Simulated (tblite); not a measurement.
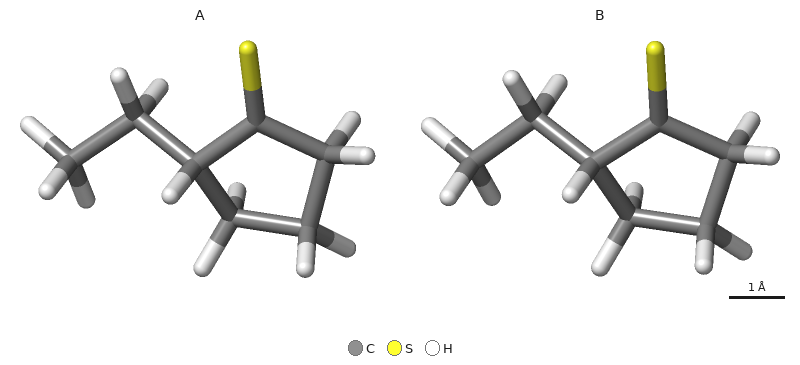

Two geometries of C₇H₁₂S, drawn at one scale. One is the start of a relaxation, the other its converged end. A stick model, seen at a tilt.

Computed with GFN2-xTB geometry optimisation, gas phase in tblite 0.8.0. 

Which one is relaxed?

Answer. Structure A is the relaxed one. An H atom moves most after the best rigid fit: 0.18 Å. Largest moves by element: H 0.18 Å, S 0.17 Å, C 0.09 Å. Among the contacts that change: C–S 1.678 → 1.619 Å, C–H 1.114 → 1.092 Å, C–C 1.522 → 1.502 Å, C–C 1.513 → 1.530 Å. Among the angles between lasting bonds that change: C–C–C 100.8° → 104.8°, C–C–C 100.4° → 104.2°, C–C–C 113.3° → 109.9°. The energy falls by 17.6 kJ/mol in 69 geometry steps. Cost: 0.37 s on 1 thread of Arm Neoverse V2, with other jobs on the host.
